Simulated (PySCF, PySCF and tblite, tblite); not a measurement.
**C8H12: conformers and averaged spectra**

Aim: find the conformers of C8H12 (`C#CC1CCCCC1`), weigh them, and average their properties.

Programs: PySCF 2.14.0 with density-fitted response routines of our own, and tblite 0.8.0. All values are computed, except where a source is named. Atoms count from 0 throughout.

### Step 1. The molecule as given

20 atoms, charge 0, multiplicity 1; geometry from: MMFF94s geometry.

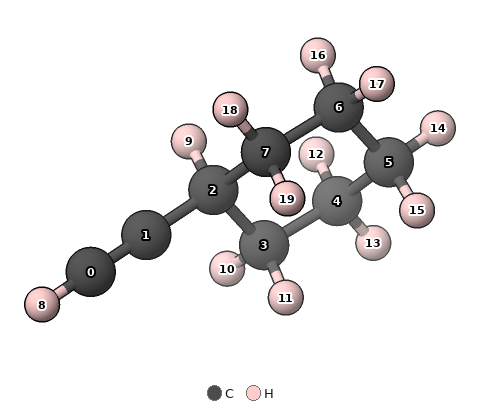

The starting geometry (carbon dark grey, hydrogen pink), atoms numbered.

### Step 2. GFN2-xTB relaxation, conformer 1

Job settings and geometry (Å):

```
{"job": {"xc": "GFN2-xTB", "basis": "xTB", "kind": "relax"}, "charge": 0, "multiplicity": 1}
C      3.491800     0.618800     0.496600
C      2.357700     0.394200     0.123500
C      0.996000     0.100600    -0.314900
C      0.065500     1.302900    -0.029200
C     -1.380000     1.002700    -0.411900
C     -1.902300    -0.272800     0.233100
C     -0.986300    -1.458400    -0.058000
C      0.465100    -1.170200     0.349300
H      4.482500     0.824300     0.822000
H      1.003400    -0.054500    -1.400600
H      0.414700     2.184700    -0.557600
H      0.098600     1.538900     1.050800
H     -1.448800     0.909000    -1.500000
H     -2.012200     1.848600    -0.138100
H     -2.913200    -0.477600    -0.121900
H     -1.970700    -0.121700     1.332400
H     -1.027900    -1.698200    -1.120600
H     -1.351400    -2.349100     0.485300
H      1.087200    -2.027300     0.074300
H      0.525100    -1.084400     1.444300
```

Run with:

```
$ OMP_NUM_THREADS=1 python ens_run.py task.json out
```

One launch serves the whole session.

The program printed:

```text
step      E/eV     max force
  0    -631.20557    1.585
  1    -631.18043    4.083
  2    -631.24162    0.506
  3    -631.24643    0.257
  4    -631.25114    0.207
  5    -631.25811    0.275
  6    -631.26027    0.143
  7    -631.26190    0.120
  8    -631.26308    0.109
  9    -631.26449    0.139
 10    -631.26565    0.110
 11    -631.26667    0.092
 12    -631.26768    0.120
 13    -631.26891    0.139
 14    -631.27017    0.105
 15    -631.27108    0.053
 16    -631.27157    0.045
 17    -631.27186    0.043
 18    -631.27208    0.040
 19    -631.27223    0.023
 20    -631.27223    0.023
 21    -631.27228    0.019
 22    -631.27236    0.047
 23    -631.27235    0.109
 24    -631.27241    0.024
 25    -631.27245    0.019
 26    -631.27250    0.045
 27    -631.27254    0.033
 28    -631.27257    0.014
 29    -631.27260    0.020
 30    -631.27263    0.034
 31    -631.27266    0.027
 32    -631.27269    0.011
 33    -631.27272    0.016
 34    -631.27274    0.025
 35    -631.27276    0.020
 36    -631.27277    0.008
 37    -631.27278    0.012
 38    -631.27279    0.017
 39    -631.27280    0.014
 40    -631.27281    0.006
 41    -631.27282    0.009
 42    -631.27282    0.012
 43    -631.27283    0.009
 44    -631.27283    0.004
 45    -631.27284    0.008
 46    -631.27284    0.012
 47    -631.27284    0.010
 48    -631.27285    0.004
```

The energy fell by 0.067 eV, and the atoms moved 0.05 Å (root mean square).

GFN2-xTB relaxation, conformer 2:

Job settings and geometry (Å):

```
{"job": {"xc": "GFN2-xTB", "basis": "xTB", "kind": "relax"}, "charge": 0, "multiplicity": 1}
C      2.816700    -0.404800     1.216600
C      1.993900    -0.193300     0.344200
C      1.015600     0.050200    -0.709400
C      0.236800     1.365200    -0.465000
C     -0.776100     1.239200     0.691100
C     -1.728000     0.063500     0.474700
C     -0.962700    -1.239400     0.269500
C      0.054600    -1.130900    -0.864300
H      3.530700    -0.586300     1.985300
H      1.557400     0.166000    -1.648700
H     -0.304100     1.631700    -1.374100
H      0.928500     2.176200    -0.240700
H     -1.358700     2.170500     0.764500
H     -0.244400     1.123600     1.636000
H     -2.361300     0.265400    -0.394200
H     -2.392700    -0.026900     1.354200
H     -1.672600    -2.045600     0.060500
H     -0.450200    -1.521800     1.202200
H     -0.503100    -1.018300    -1.805400
H      0.614600    -2.073600    -0.939500
```

The program printed:

```text
step      E/eV     max force
  0    -631.17939    1.971
  1    -631.13064    4.888
  2    -631.21986    0.343
  3    -631.22458    0.229
  4    -631.23440    0.237
  5    -631.23788    0.182
  6    -631.24103    0.100
  7    -631.24246    0.106
  8    -631.24446    0.120
  9    -631.24636    0.102
 10    -631.24832    0.105
 11    -631.25017    0.104
 12    -631.25225    0.139
 13    -631.25444    0.148
 14    -631.25631    0.108
 15    -631.25756    0.072
 16    -631.25843    0.072
 17    -631.25919    0.078
 18    -631.25986    0.082
 19    -631.26049    0.071
 20    -631.26120    0.077
 21    -631.26203    0.092
 22    -631.26280    0.073
 23    -631.26327    0.043
 24    -631.26352    0.032
 25    -631.26352    0.032
 26    -631.26364    0.028
 27    -631.26376    0.228
 28    -631.26405    0.091
 29    -631.26416    0.046
 30    -631.26438    0.035
 31    -631.26462    0.063
 32    -631.26480    0.052
 33    -631.26499    0.028
 34    -631.26521    0.035
 35    -631.26549    0.069
 36    -631.26582    0.075
 37    -631.26612    0.055
 38    -631.26638    0.047
 39    -631.26662    0.065
 40    -631.26685    0.068
 41    -631.26703    0.047
 42    -631.26716    0.021
 43    -631.26727    0.029
 44    -631.26741    0.046
 45    -631.26756    0.045
 46    -631.26772    0.027
 47    -631.26789    0.030
 48    -631.26809    0.045
 49    -631.26831    0.053
 50    -631.26854    0.039
 51    -631.26871    0.032
 52    -631.26882    0.029
 53    -631.26890    0.025
 54    -631.26897    0.021
 55    -631.26902    0.016
 56    -631.26906    0.013
 57    -631.26909    0.016
 58    -631.26911    0.011
 59    -631.26912    0.011
 60    -631.26914    0.009
 61    -631.26915    0.013
 62    -631.26916    0.012
 63    -631.26917    0.006
 64    -631.26918    0.004
```

Relaxing gained 0.090 eV and moved the atoms by 0.11 Å on average (rms).

### Step 3. DFT optimisation, start 1: PBE0-D3(BJ)/def2-SVP

Job settings and geometry (Å):

```
{"job": {"kind": "geom", "xc": "PBE0", "basis": "def2-SVP", "d3": "d3bj", "grid": 1, "maxiter": 40}, "charge": 0, "multiplicity": 1}
C      3.448863     0.612952     0.478004
C      2.337012     0.380999     0.101287
C      0.977193     0.102594    -0.321968
C      0.063491     1.291730     0.000900
C     -1.369194     0.995489    -0.431373
C     -1.884985    -0.266829     0.253472
C     -0.980294    -1.452750    -0.068231
C      0.453654    -1.164949     0.365290
H      4.427852     0.815190     0.795793
H      0.979588    -0.058271    -1.407853
H      0.433002     2.186232    -0.505783
H      0.091613     1.481093     1.076791
H     -1.401346     0.858571    -1.515472
H     -2.011095     1.843641    -0.183433
H     -2.905802    -0.477258    -0.072794
H     -1.904560    -0.109666     1.334698
H     -1.003534    -1.644911    -1.144052
H     -1.345225    -2.349009     0.438152
H      1.099539    -2.010303     0.117208
H      0.489080    -1.023867     1.448255
```

The program printed:

```text
step      E/eV     max force
  0     -8474.44812   1.2861
  1     -8474.51665   0.1694
  2     -8474.51796   0.0220
```

Run time: 48 s. Hardware: 1 thread of Arm Neoverse V1, shared host; peak memory 0.71 GiB.

Relaxing gained 0.070 eV and moved the atoms by 0.04 Å on average (rms).

### Step 4. DFT optimisation, start 2: PBE0-D3(BJ)/def2-SVP

Job settings and geometry (Å):

```
{"job": {"kind": "geom", "xc": "PBE0", "basis": "def2-SVP", "d3": "d3bj", "grid": 1, "maxiter": 40}, "charge": 0, "multiplicity": 1}
C      2.647642    -0.400584     1.285944
C      1.905220    -0.193095     0.370557
C      0.997360     0.059163    -0.734437
C      0.214069     1.359010    -0.503068
C     -0.719178     1.224595     0.695991
C     -1.682951     0.059079     0.495969
C     -0.905896    -1.237302     0.288508
C      0.025988    -1.115993    -0.912987
H      3.304966    -0.582424     2.083105
H      1.602338     0.163807    -1.644927
H     -0.371717     1.580385    -1.398872
H      0.911854     2.183917    -0.342122
H     -1.277582     2.153032     0.834821
H     -0.123249     1.050586     1.594677
H     -2.311732     0.251539    -0.377460
H     -2.337748    -0.034799     1.364758
H     -1.598032    -2.068441     0.136307
H     -0.312630    -1.450049     1.180652
H     -0.564269    -0.949453    -1.817652
H      0.590402    -2.042295    -1.042275
```

The program printed:

```text
step      E/eV     max force
  0     -8474.44920   1.2815
  1     -8474.51694   0.1927
  2     -8474.51823   0.0658
  3     -8474.51836   0.0344
  4     -8474.51845   0.0032
```

Wall time 74 s (1 thread of Arm Neoverse V1, shared host); peak memory 0.73 GiB.

Relaxing gained 0.069 eV and moved the atoms by 0.05 Å on average (rms).

### Step 5. Shieldings, conformer 1: PBE0/pcSseg-1

Job settings and geometry (Å):

```
{"job": {"xc": "PBE0", "basis": "pcSseg-1", "kind": "nmr", "pop": true}, "charge": 0, "multiplicity": 1}
C      3.494783     0.619927     0.460739
C      2.359562     0.385297     0.108864
C      0.983923     0.106945    -0.291422
C      0.056769     1.297548     0.000593
C     -1.377259     1.001568    -0.421696
C     -1.903244    -0.272985     0.229111
C     -0.988046    -1.458382    -0.057127
C      0.447880    -1.174253     0.366992
H      4.502992     0.827380     0.767824
H      0.984812    -0.055298    -1.386765
H      0.438919     2.196861    -0.506958
H      0.093326     1.508956     1.083683
H     -1.416835     0.891904    -1.520723
H     -2.025217     1.857699    -0.173674
H     -2.927903    -0.486277    -0.115535
H     -1.967237    -0.121242     1.321609
H     -1.009604    -1.681698    -1.139312
H     -1.357137    -2.363461     0.451725
H      1.106399    -2.020911     0.118119
H      0.497969    -1.048902     1.462844
```

The program printed:

```text
coarse grid: 16128 points
cycle   1  E = -311.4900484016  dE =  8.966e-01  |g| = 4.383e-01  |ddm| = 4.064e+00
cycle   2  E = -311.4899639787  dE =  8.442e-05  |g| = 4.528e-01  |ddm| = 1.003e+00
cycle   3  E = -311.5429149781  dE = -5.295e-02  |g| = 6.395e-02  |ddm| = 4.617e-01
cycle   4  E = -311.5436808334  dE = -7.659e-04  |g| = 2.829e-02  |ddm| = 9.207e-02
cycle   5  E = -311.5438177351  dE = -1.369e-04  |g| = 1.681e-02  |ddm| = 3.401e-02
cycle   6  E = -311.5438858017  dE = -6.807e-05  |g| = 3.287e-03  |ddm| = 1.367e-02
cycle   7  E = -311.5438884360  dE = -2.634e-06  |g| = 4.142e-04  |ddm| = 3.232e-03
final grid: 154128 points
cycle   8  E = -311.5957210930  dE = -4.934e-05  |g| = 8.145e-03  |ddm| = 5.182e-02
cycle   9  E = -311.5957102242  dE =  1.087e-05  |g| = 1.052e-02  |ddm| = 1.724e-02
cycle  10  E = -311.5957380080  dE = -2.778e-05  |g| = 1.916e-03  |ddm| = 9.946e-03
cycle  11  E = -311.5957388263  dE = -8.183e-07  |g| = 6.401e-04  |ddm| = 1.792e-03
cycle  12  E = -311.5957389237  dE = -9.742e-08  |g| = 1.069e-04  |ddm| = 6.211e-04
cycle  13  E = -311.5957389265  dE = -2.755e-09  |g| = 2.684e-05  |ddm| = 1.413e-04
cycle  14  E = -311.5957389266  dE = -1.813e-10  |g| = 3.173e-06  |ddm| = 3.408e-05
converged SCF energy = -311.5957389266

GIAO shielding tensors (ppm)
atom      isotropic    diamagn.    paramagn.     s11        s22        s33       span
  0 C      110.453     259.398    -148.945     41.128     42.474    247.757    206.629
  1 C       92.513     255.524    -163.011    -15.205     -6.430    299.174    314.379
  2 C      153.804     246.099     -92.295    147.087    149.686    164.640     17.553
  3 C      149.057     245.614     -96.557    141.189    146.714    159.268     18.078
  4 C      156.221     245.464     -89.242    153.013    157.438    158.213      5.200
  5 C      156.657     245.867     -89.210    152.177    156.932    160.863      8.686
  6 C      156.227     245.468     -89.241    152.985    157.452    158.245      5.260
  7 C      149.111     245.587     -96.476    141.266    146.827    159.239     17.973
  8 H       29.391      33.262      -3.871     24.289     24.303     39.581     15.292
  9 H       29.326      29.047       0.280     25.021     29.350     33.608      8.587
 10 H       29.452      29.337       0.115     24.525     28.665     35.167     10.643
 11 H       30.105      30.055       0.050     26.541     29.285     34.490      7.949
 12 H       30.166      29.517       0.649     26.326     28.262     35.910      9.584
 13 H       29.666      28.494       1.173     24.672     27.543     36.784     12.112
 14 H       29.777      28.188       1.589     24.985     27.431     36.914     11.928
 15 H       30.214      29.450       0.764     26.742     27.988     35.912      9.170
 16 H       30.166      29.507       0.660     26.329     28.259     35.911      9.581
 17 H       29.666      28.476       1.190     24.674     27.541     36.784     12.110
 18 H       29.454      29.309       0.145     24.523     28.663     35.177     10.654
 19 H       30.107      30.035       0.072     26.540     29.284     34.498      7.959
```

Wall time 29 s (1 thread of Arm Neoverse V1, shared host); peak memory 1.3 GiB.

Key values: HOMO -7.56 eV, LUMO 1.24 eV; dipole 0.93 D.

### Step 6. Single-point energy, conformer 1: PBE0/def2-TZVP

The job, as its differences from that of step 5:

```diff
@@ -1,2 +1,2 @@
-{"job": {"xc": "PBE0", "basis": "pcSseg-1", "kind": "nmr", "pop": true}, "charge": 0, "multiplicity": 1}
+{"job": {"xc": "PBE0", "basis": "def2-TZVP", "kind": "sp"}, "charge": 0, "multiplicity": 1}
 C      3.494783     0.619927     0.460739
```

The program printed:

```text
coarse grid: 16128 points
cycle   1  E = -311.6999178834  dE =  8.844e-01  |g| = 4.724e-01  |ddm| = 4.784e+00
cycle   2  E = -311.6942113086  dE =  5.707e-03  |g| = 5.018e-01  |ddm| = 1.259e+00
cycle   3  E = -311.7587950231  dE = -6.458e-02  |g| = 7.302e-02  |ddm| = 7.237e-01
cycle   4  E = -311.7596773297  dE = -8.823e-04  |g| = 4.062e-02  |ddm| = 1.082e-01
cycle   5  E = -311.7599962430  dE = -3.189e-04  |g| = 2.011e-02  |ddm| = 3.846e-02
cycle   6  E = -311.7600932838  dE = -9.704e-05  |g| = 3.632e-03  |ddm| = 1.506e-02
cycle   7  E = -311.7600964651  dE = -3.181e-06  |g| = 5.245e-04  |ddm| = 4.974e-03
final grid: 154128 points
cycle   8  E = -311.7425362484  dE = -1.001e-04  |g| = 8.235e-03  |ddm| = 1.697e-01
cycle   9  E = -311.7425261811  dE =  1.007e-05  |g| = 1.029e-02  |ddm| = 2.128e-02
cycle  10  E = -311.7425524756  dE = -2.629e-05  |g| = 1.965e-03  |ddm| = 9.999e-03
cycle  11  E = -311.7425532709  dE = -7.953e-07  |g| = 8.358e-04  |ddm| = 1.864e-03
cycle  12  E = -311.7425534342  dE = -1.633e-07  |g| = 1.698e-04  |ddm| = 7.036e-04
cycle  13  E = -311.7425534411  dE = -6.941e-09  |g| = 3.797e-05  |ddm| = 2.516e-04
cycle  14  E = -311.7425534415  dE = -3.661e-10  |g| = 4.460e-06  |ddm| = 6.504e-05
converged SCF energy = -311.7425534415
```

Run time: 30 s. Hardware: 1 thread of Arm Neoverse V1, shared host; peak memory 1.2 GiB.

In short: HOMO -7.51 eV, LUMO 1.02 eV; dipole 1.02 D.

### Step 7. Shieldings, conformer 2: PBE0/pcSseg-1

Job settings and geometry (Å):

```
{"job": {"xc": "PBE0", "basis": "pcSseg-1", "kind": "nmr", "pop": false}, "charge": 0, "multiplicity": 1}
C      2.724261    -0.405354     1.278593
C      1.950221    -0.195896     0.369831
C      1.004251     0.056098    -0.717692
C      0.218859     1.359848    -0.487139
C     -0.747043     1.238712     0.685404
C     -1.697505     0.058687     0.505820
C     -0.935922    -1.242858     0.274076
C      0.030519    -1.122680    -0.898163
H      3.417120    -0.590405     2.077975
H      1.597042     0.164166    -1.642872
H     -0.345567     1.579826    -1.410362
H      0.919173     2.195382    -0.333444
H     -1.314262     2.176133     0.802761
H     -0.167284     1.104716     1.615496
H     -2.356267     0.252752    -0.360758
H     -2.359300    -0.035980     1.381867
H     -1.637574    -2.074187     0.098358
H     -0.365813    -1.500914     1.183784
H     -0.536829    -0.950642    -1.829726
H      0.596776    -2.056727    -1.036321
```

The program printed:

```text
coarse grid: 16128 points
cycle   1  E = -311.4881056924  dE =  8.935e-01  |g| = 4.448e-01  |ddm| = 4.023e+00
cycle   2  E = -311.4829422774  dE =  5.163e-03  |g| = 4.802e-01  |ddm| = 9.908e-01
cycle   3  E = -311.5422162278  dE = -5.927e-02  |g| = 7.172e-02  |ddm| = 5.416e-01
cycle   4  E = -311.5429543727  dE = -7.381e-04  |g| = 4.187e-02  |ddm| = 1.029e-01
cycle   5  E = -311.5433143159  dE = -3.599e-04  |g| = 1.791e-02  |ddm| = 4.007e-02
cycle   6  E = -311.5433925844  dE = -7.827e-05  |g| = 3.055e-03  |ddm| = 1.506e-02
cycle   7  E = -311.5433949764  dE = -2.392e-06  |g| = 3.809e-04  |ddm| = 3.691e-03
final grid: 154128 points
cycle   8  E = -311.5953641345  dE = -4.870e-05  |g| = 8.290e-03  |ddm| = 4.016e-02
cycle   9  E = -311.5953522488  dE =  1.189e-05  |g| = 1.087e-02  |ddm| = 1.909e-02
cycle  10  E = -311.5953814779  dE = -2.923e-05  |g| = 2.018e-03  |ddm| = 1.175e-02
cycle  11  E = -311.5953823868  dE = -9.089e-07  |g| = 6.174e-04  |ddm| = 1.773e-03
cycle  12  E = -311.5953824791  dE = -9.222e-08  |g| = 9.642e-05  |ddm| = 5.618e-04
cycle  13  E = -311.5953824813  dE = -2.205e-09  |g| = 2.829e-05  |ddm| = 1.366e-04
cycle  14  E = -311.5953824815  dE = -2.109e-10  |g| = 3.182e-06  |ddm| = 4.197e-05
converged SCF energy = -311.5953824815

GIAO shielding tensors (ppm)
atom      isotropic    diamagn.    paramagn.     s11        s22        s33       span
  0 C      108.416     259.209    -150.793     35.504     40.034    249.710    214.205
  1 C       93.236     264.743    -171.507    -14.201     -0.751    294.660    308.861
  2 C      156.001     242.519     -86.517    147.392    152.976    167.637     20.245
  3 C      150.820     245.928     -95.108    143.282    150.137    159.041     15.759
  4 C      160.677     245.712     -85.034    154.253    160.938    166.841     12.588
  5 C      155.783     245.796     -90.013    151.649    156.902    158.799      7.151
  6 C      160.679     245.707     -85.028    154.268    160.924    166.845     12.576
  7 C      150.818     245.934     -95.117    143.239    150.151    159.063     15.825
  8 H       29.322      33.443      -4.120     24.079     24.150     39.737     15.658
  9 H       28.683      28.063       0.620     24.194     26.673     35.182     10.988
 10 H       30.013      30.320      -0.306     26.439     27.726     35.875      9.436
 11 H       29.586      29.121       0.465     25.278     27.578     35.903     10.625
 12 H       29.942      28.797       1.144     24.870     27.625     37.330     12.460
 13 H       29.446      29.790      -0.344     25.881     28.382     34.074      8.193
 14 H       30.208      29.661       0.547     26.270     28.181     36.173      9.903
 15 H       29.675      28.719       0.956     25.022     27.334     36.668     11.646
 16 H       29.941      28.833       1.108     24.868     27.625     37.329     12.462
 17 H       29.445      29.812      -0.367     25.882     28.379     34.074      8.191
 18 H       30.012      30.342      -0.330     26.434     27.726     35.877      9.443
 19 H       29.586      29.157       0.429     25.281     27.578     35.900     10.619
```

Wall time 28 s (1 thread of Arm Neoverse V1, shared host); peak memory 1.1 GiB.

Key values: HOMO -7.55 eV, LUMO 1.02 eV; dipole 0.68 D.

### Step 8. Single-point energy, conformer 2: PBE0/def2-TZVP

The job, as its differences from that of step 7:

```diff
@@ -1,2 +1,2 @@
-{"job": {"xc": "PBE0", "basis": "pcSseg-1", "kind": "nmr", "pop": false}, "charge": 0, "multiplicity": 1}
+{"job": {"xc": "PBE0", "basis": "def2-TZVP", "kind": "sp"}, "charge": 0, "multiplicity": 1}
 C      2.724261    -0.405354     1.278593
```

The program printed:

```text
coarse grid: 16128 points
cycle   1  E = -311.6972187839  dE =  8.817e-01  |g| = 4.798e-01  |ddm| = 3.967e+00
cycle   2  E = -311.6846037550  dE =  1.262e-02  |g| = 5.343e-01  |ddm| = 1.176e+00
cycle   3  E = -311.7573843431  dE = -7.278e-02  |g| = 8.434e-02  |ddm| = 7.498e-01
cycle   4  E = -311.7583062972  dE = -9.220e-04  |g| = 5.526e-02  |ddm| = 1.044e-01
cycle   5  E = -311.7589549025  dE = -6.486e-04  |g| = 2.049e-02  |ddm| = 4.124e-02
cycle   6  E = -311.7590572971  dE = -1.024e-04  |g| = 3.374e-03  |ddm| = 1.685e-02
cycle   7  E = -311.7590601387  dE = -2.842e-06  |g| = 5.448e-04  |ddm| = 5.133e-03
final grid: 154128 points
cycle   8  E = -311.7415089368  dE = -1.010e-04  |g| = 8.270e-03  |ddm| = 1.935e-01
cycle   9  E = -311.7414986686  dE =  1.027e-05  |g| = 1.039e-02  |ddm| = 2.071e-02
cycle  10  E = -311.7415252103  dE = -2.654e-05  |g| = 1.997e-03  |ddm| = 1.006e-02
cycle  11  E = -311.7415259978  dE = -7.875e-07  |g| = 8.631e-04  |ddm| = 1.704e-03
cycle  12  E = -311.7415261759  dE = -1.781e-07  |g| = 1.492e-04  |ddm| = 6.992e-04
cycle  13  E = -311.7415261812  dE = -5.346e-09  |g| = 3.738e-05  |ddm| = 2.216e-04
cycle  14  E = -311.7415261816  dE = -3.704e-10  |g| = 5.294e-06  |ddm| = 6.332e-05
converged SCF energy = -311.7415261816
```

It took 33 s on 1 thread of Arm Neoverse V1, shared host; peak memory 1.2 GiB.

This run: HOMO -7.51 eV, LUMO 0.86 eV; dipole 0.75 D.

[end of part 1 of 2]
